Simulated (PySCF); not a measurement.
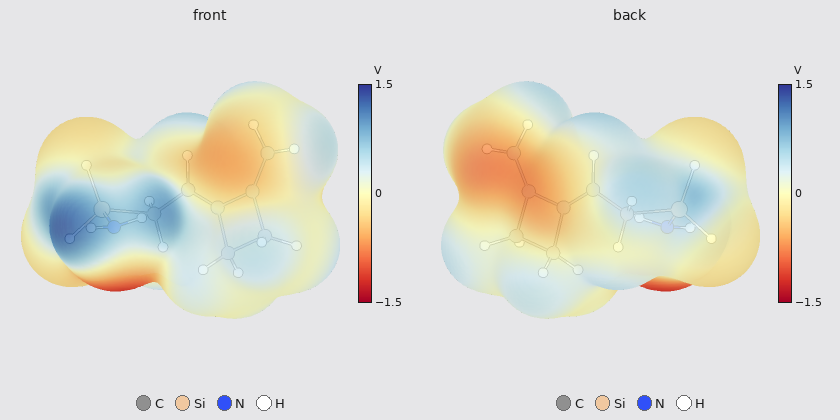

C₇H₁₃NSi. The molecular electrostatic potential painted on the density surface at 0.001 e/bohr³, seen from the front and from behind; red is negative and blue positive.

Geometry: GFN2-xTB.

Theory: PBE0/pcSseg-1, SCF density, gas phase, non-relativistic in PySCF.

| atom | x (Å) | y (Å) | z (Å) |
| --- | --- | --- | --- |
| C | -2.3819 | 0.7890 | 1.8290 |
| C | -1.9319 | 0.4224 | 0.6384 |
| C | -2.4393 | 0.6198 | -0.7715 |
| C | -1.2023 | -0.1516 | -1.2820 |
| C | -0.7618 | -0.3041 | 0.1565 |
| C | 0.2849 | -0.8834 | 0.7379 |
| C | 1.4018 | -1.5181 | -0.0007 |
| Si | 2.9010 | -0.3325 | -0.0702 |
| N | 2.2871 | 1.1156 | -0.7662 |
| H | -3.2979 | 1.3451 | 1.9405 |
| H | -1.8521 | 0.5424 | 2.7335 |
| H | -3.3952 | 0.1400 | -0.9781 |
| H | -2.4962 | 1.6609 | -1.0879 |
| H | -0.5260 | 0.4265 | -1.9110 |
| H | -1.4301 | -1.0918 | -1.7844 |
| H | 0.3709 | -0.8567 | 1.8167 |
| H | 1.0891 | -1.7630 | -1.0143 |
| H | 1.7035 | -2.4417 | 0.4919 |
| H | 3.4577 | -0.2029 | 1.2873 |
| H | 3.9274 | -0.8334 | -0.9850 |
| H | 2.9021 | 1.8990 | -0.9113 |
| H | 1.3787 | 1.4378 | -0.4708 |

### Describe the electrostatic potential map.

The most negative region (about −1.1 V, or −25 kcal/mol for a unit charge) lies over N9, the most positive (about +1.2 V, or +28 kcal/mol for a unit charge) over H21. N9 is a likely acceptor of a hydrogen bond.

### What dipole moment does the calculation give?

Its dipole moment is 0.67 D.

Cost: the PBE0/pcSseg-1 NMR shielding run behind this (22 atoms in its input) took 2.5 min on one thread of Intel Xeon at 2.5 GHz, with a peak memory of 1.1 GiB. The host was shared with other jobs.
